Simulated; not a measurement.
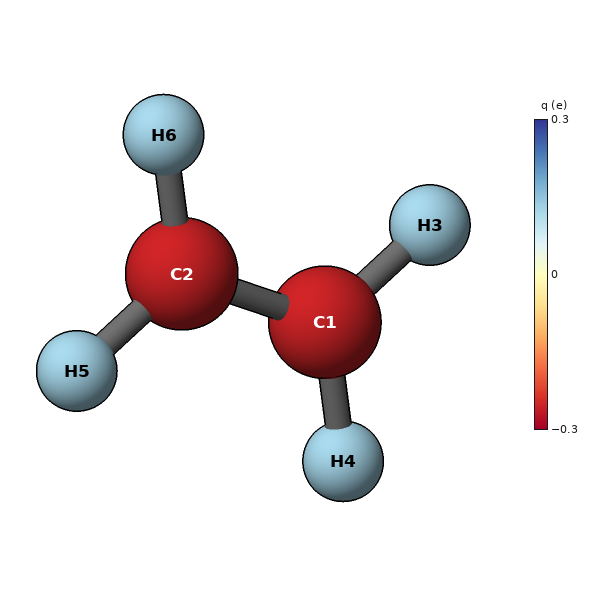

Atoms are coloured by their Mulliken charges. The geometry was computed by an optimisation with PBE0-D4/def2-TZVP. No frequency run is at hand to confirm it as a minimum. Properties computed with RKS PBE0-D4/def2-TZVP.

Give the Mulliken charges atom by atom.

```json
{"atom": "C1", "value (e)": "−0.25"}
{"atom": "C2", "value (e)": "−0.25"}
{"atom": "H3", "value (e)": "0.13"}
{"atom": "H4", "value (e)": "0.13"}
{"atom": "H5", "value (e)": "0.13"}
{"atom": "H6", "value (e)": "0.13"}
```

Mulliken values depend strongly on the basis set and can even reverse the polarity of a bond.

Run time: the PBE0-D4/def2-TZVP relaxation behind this (6 atoms in its input) took 1.7 s of wall time on 4 threads of Arm Neoverse V1. The host was shared with other jobs. The program was a development build.
